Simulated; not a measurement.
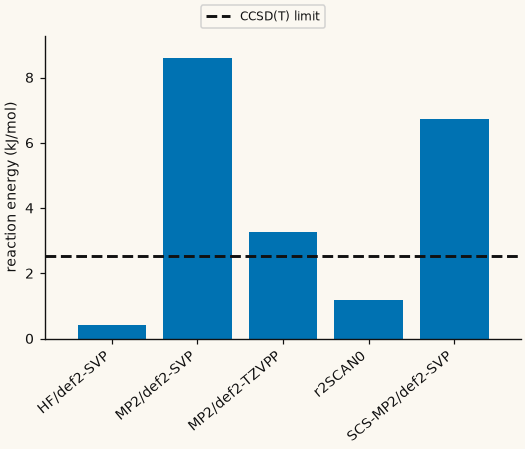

Electronic reaction energy of CH₃FGeS (C[S][Ge][F]) [singlet] + H₂S (S) → GeHSF ([F][Ge][SH]) [singlet] + CH₄S (CS) (SMILES in brackets) at several levels (functionals in def2-TZVPP unless a basis is named), isolated molecules at PBE0-D4 triple-zeta geometries, minima by their frequencies, no zero-point or thermal terms. The line is frozen-core CCSD(T) at the basis limit (MP2 extrapolated from triple and quadruple zeta, plus CCSD(T) less MP2 in a smaller set). The distance of HF/def2-SVP, MP2/def2-SVP, MP2/def2-TZVPP and SCS-MP2/def2-SVP to the limit includes basis error.

**What range do the values span, the line included?**

From 0.4 kJ/mol (HF/def2-SVP) to 8.6 kJ/mol (MP2/def2-SVP).

**Which level comes closest to the line (CCSD(T) limit), and which misses most?**

Closest MP2/def2-TZVPP (3.3 kJ/mol), against 2.5 kJ/mol; farthest MP2/def2-SVP (8.6 kJ/mol).

Known limits of this run: no scalar relativity up to krypton; outer-core shells are correlated without core-valence functions, which makes the correlated values less sure; one conformer of each flexible molecule.
